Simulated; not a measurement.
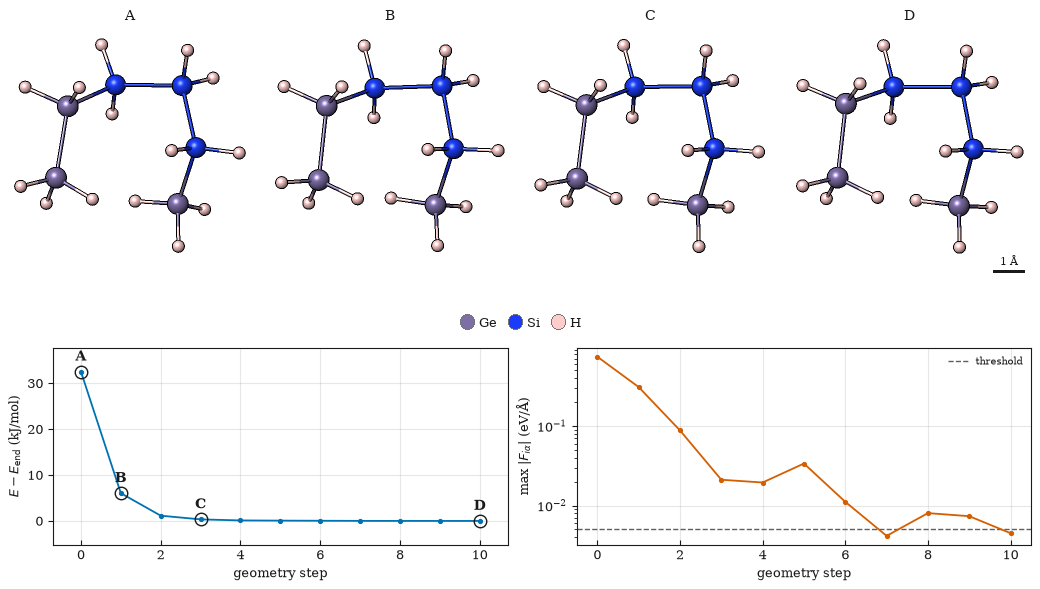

Frames of a relaxation of Ge$_{3}$Si$_{3}$H$_{14}$, marked on the history of the run. Style: ball-and-stick. Shown at a tilt.

The start comes from GFN2-xTB.

These are results of RKS PBE0-D4/def2-TZVP, not measurements. Settings: force threshold 0.005 eV/Å; at most 150 steps.

Q: What happens along the run?

A: The largest move after the best rigid fit is that of an H atom, 0.23 Å. By element the largest moves are H 0.23 Å, Ge 0.17 Å, Si 0.10 Å. Among the contacts that change: Ge–Ge 2.382 → 2.425 Å, Ge–Si 2.341 → 2.381 Å, Ge–H 1.505 → 1.539 Å, Ge–Si 2.359 → 2.384 Å. Bond angles that change, for instance: Si–Ge–Ge 121.5° → 113.1°, H–Ge–H 99.3° → 107.3°, Si–Ge–H 117.9° → 111.6°. The energy falls by 32.5 kJ/mol in 10 geometry steps. Largest force component: 0.74 eV/Å at the start, 0.0045 eV/Å at the end. The forces were under the threshold at step 7 (counted from 0), but the run went on from there. The run took about 29 s of wall time on a shared GPU. From step 0 to 1: an H atom moves most (0.17 Å), energy −26.5 kJ/mol. From step 1 to 3: an H atom moves most (0.11 Å), energy −5.71 kJ/mol. From step 3 to 10: an H atom moves most (0.12 Å), energy −0.34 kJ/mol.

| step | E − E(0), kJ/mol | largest force component, eV/Å |
| --- | --- | --- |
| 0 | 0.00 | 0.7421 |
| 1 | -26.49 | 0.3086 |
| 2 | -31.39 | 0.0880 |
| 3 | -32.20 | 0.0211 |
| 4 | -32.42 | 0.0195 |
| 5 | -32.47 | 0.0337 |
| 6 | -32.50 | 0.0111 |
| 7 | -32.52 | 0.0042 |
| 8 | -32.53 | 0.0080 |
| 9 | -32.54 | 0.0073 |
| 10 | -32.54 | 0.0045 |

Hardware: one NVIDIA H100 GPU, with 4 threads of AMD EPYC 7R13. The host and GPU were shared with other jobs. The program was a development build.
